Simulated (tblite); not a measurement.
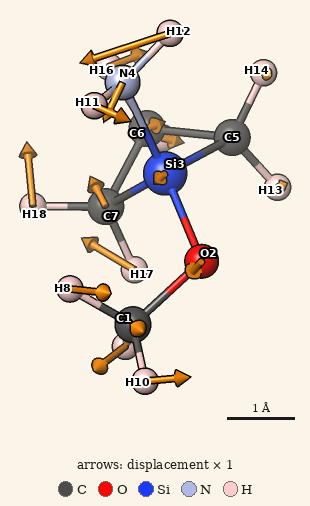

This is a relaxation of C₄H₁₁NOSi. The starting structure is drawn; orange arrows show the displacements, at their true length. The two geometries are superimposed by the best rigid fit.

A ball-and-stick model, seen from a free direction.

Computed with GFN2-xTB geometry optimisation, gas phase in tblite 0.8.0. 

Atoms of which element are displaced furthest, and by how much?

Answer. Hydrogen: up to 1.48 Å, against 0.70 Å for nitrogen.

What happened in the run?

Answer. An H atom moves most after the best rigid fit: 1.48 Å. By element the largest moves are H 1.48 Å, N 0.70 Å, C 0.63 Å, O 0.60 Å, Si 0.34 Å. Some distances before and after: O–Si 1.690 → 1.624 Å, C–Si 1.846 → 1.907 Å, N–Si 1.770 → 1.730 Å, H–N 1.044 → 1.007 Å. Among the angles between lasting bonds that change: C–O–Si 106.2° → 127.4°, O–Si–C 112.3° → 123.5°, N–Si–C 111.9° → 122.9°. Among other motions, torsion angles change about N–Si by about 80°, O–Si by about 55°, C–Si by about 30°. The energy falls by 29.9 kcal/mol in 167 geometry steps.

Cost: the GFN2-xTB geometry optimisation behind this (18 atoms in its input) took 2 s (wall time) on one thread of Arm Neoverse N1, with a peak memory of 0.18 GiB. The host was shared with other jobs, which can slow a run.
